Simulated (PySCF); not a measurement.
**C3H11BN2Si (SMILES C=C(C)[SiH2]B(N)N): density, localisation and related maps**

```csv
atom,x (Å),y (Å),z (Å)
C,-1.2476,1.1477,0.6882
C,-1.4184,0.1002,-0.1064
C,-2.7857,-0.4527,-0.3661
Si,0.0357,-0.7735,-0.9691
B,1.8010,-0.0589,-0.5004
N,2.1866,1.2482,-0.8441
N,2.7353,-0.8557,0.1833
H,-2.0736,1.6469,1.1772
H,-0.2698,1.5544,0.8920
H,-2.9873,-0.4575,-1.4359
H,-2.8349,-1.4847,-0.0223
H,-3.5605,0.1234,0.1381
H,-0.1596,-2.2113,-0.6496
H,-0.3211,-0.7063,-2.4099
H,1.5941,1.8929,-1.3346
H,3.0905,1.6360,-0.6289
H,2.5496,-1.7991,0.4704
H,3.6569,-0.5437,0.4417
```

Geometry: GFN2-xTB.

Level of theory: PySCF 2.14.0, PBE0/pcSseg-1, SCF density, gas phase, non-relativistic.

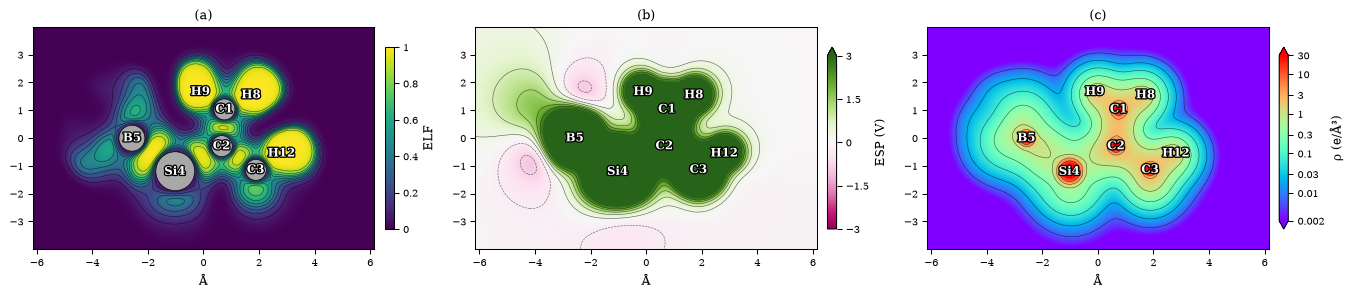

Figure 1. (a) electron localisation function; (b) molecular electrostatic potential; (c) total electron density on the plane of atoms C2, Si4 and B5. Grey discs cover the atomic cores in the ELF map.

**Read the bonding off the picture.**

- The plane passes through C, Si, B and H nuclei.
- C–C (1.33 Å): ρ at the midpoint is about 2.3 e/Å³; the ELF peaks at about 0.90 between the atoms (a short, multiple covalent bond).
- C–Si (1.90 Å): ρ at the midpoint is about 0.9 e/Å³; the ELF peaks at about 0.95 between the atoms, as expected for localised, covalent bonding.
- Si–B (1.96 Å): ρ is about 0.85 e/Å³ halfway; the ELF peaks at about 1 between the atoms (localised, covalent bonding).
- C–C (1.50 Å): the density is about 1.7 e/Å³ at the midpoint; the ELF peaks at about 0.95 between the atoms; a shared electron pair.
- C–H (1.08 Å): ρ is about 2 e/Å³ halfway; the ELF climbs to about 1 towards the hydrogen, as it does in any bond to H: an ordinary covalent bond to hydrogen.
- In this plane, outside the dense part of the molecule, the potential is most negative (−0.9 V) near N7, which lies off the plane.

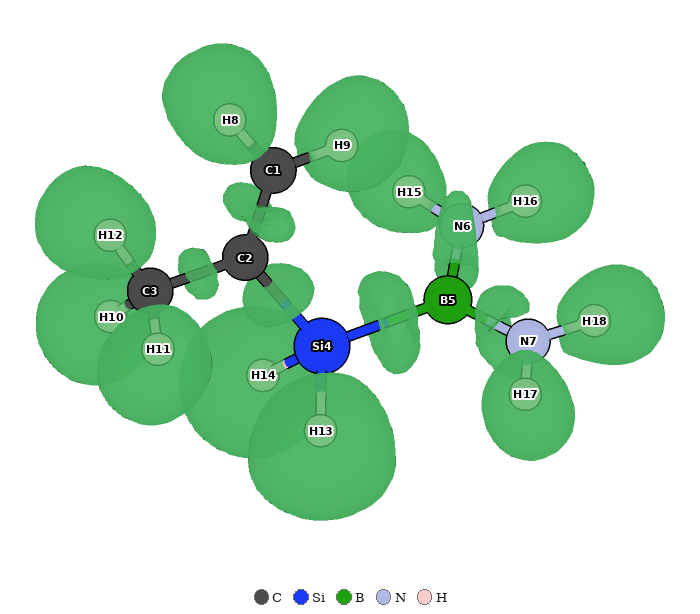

Figure 2. Isosurface of the electron localisation function at 0.85 (green), seen at a tilt. Only the valence region is drawn (cores and ρ < 0.01 e/Å³ removed).

**Describe the localisation domains.**

At this value the surface marks out two regions between bonded B–N atoms (shared pairs), one region between bonded B–Si atoms (shared pairs), two regions between bonded C–C atoms (shared pairs), one region between bonded C–Si atoms (shared pairs) and eleven regions around hydrogen nuclei.


 B–N (1.41 Å): the ELF peaks at about 0.95 between the atoms; a short, strongly polar bond.

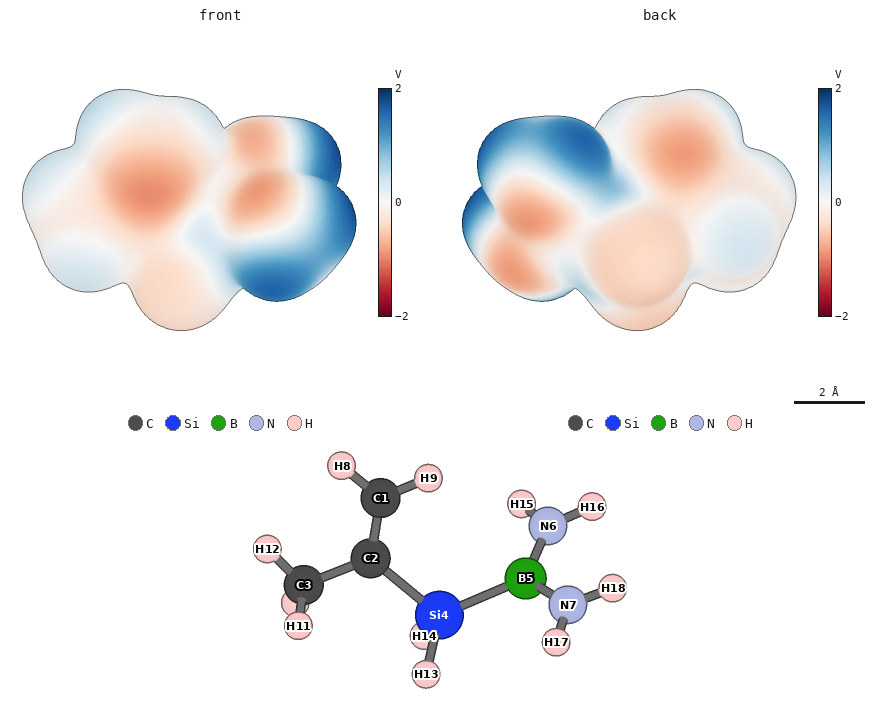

Figure 3. The molecular electrostatic potential painted on the density surface at 0.002 e/bohr³, seen from the front and from behind; the colour scale runs from red (negative) to blue (positive). The bare structure is drawn below in the same view.

**Describe the electrostatic potential map.**

The most negative region (about −0.9 V, or −21 kcal/mol for a unit charge) lies over C1, C2 and N6, the most positive (about +1.7 V, or +39 kcal/mol for a unit charge) over H16 and H18.

The PBE0/pcSseg-1 NMR shielding run behind this (18 atoms in its input) needed 40 s on one thread of Arm Neoverse V1, with a peak memory of 0.81 GiB. The host was shared with other jobs, which can slow a run.
